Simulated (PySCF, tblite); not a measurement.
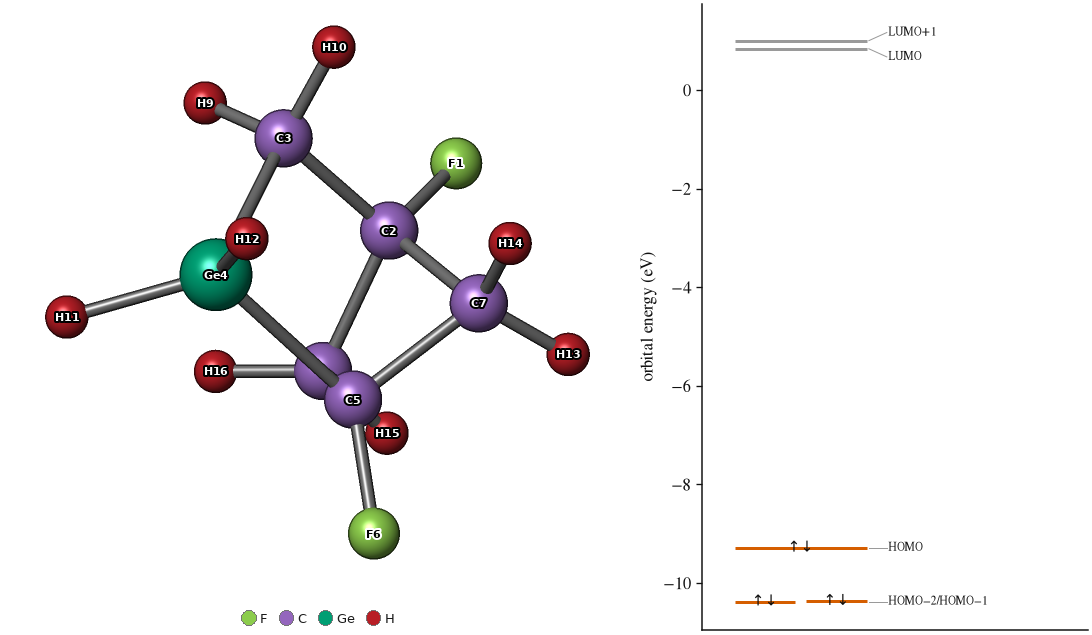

C₅H₈F₂Ge, SMILES F[C@]12[CH2][GeH2][C@](F)(C1)C2, singlet. Kohn-Sham orbital energies near the frontier, CAM-B3LYP/def2-SVPD with PySCF, at a GFN2-xTB geometry (a minimum by its frequencies), isolated molecule; empty levels in grey, levels within 0.03 eV side by side.

### Where do the frontier orbitals lie?

HOMO at −9.29 eV, LUMO at 0.84 eV, 10.12 eV apart.

### How far below the HOMO does the next level lie?

1.08 eV.

### List the levels with the atoms that carry most of them (a dash for levels above zero or within 0.03 eV of another, where shares mean little).

| orbital | energy (eV) | Löwdin shares |
| --- | --- | --- |
| LUMO+1 | 1.00 | – |
| LUMO | 0.84 | – |
| HOMO | −9.29 | C5 28 %, Ge4 19 %, F6 18 % |
| HOMO−1 | −10.37 | – |
| HOMO−2 | −10.38 | – |

Note: the tight-binding geometry is rougher than a DFT one and adds to the error; empty levels above zero depend strongly on the basis.

Wall time with 16 atoms in the input: TDDFT CAM-B3LYP/def2-SVPD in PySCF, 72 s, on one thread of Arm Neoverse V2. The hosts were shared, so the times are rough.
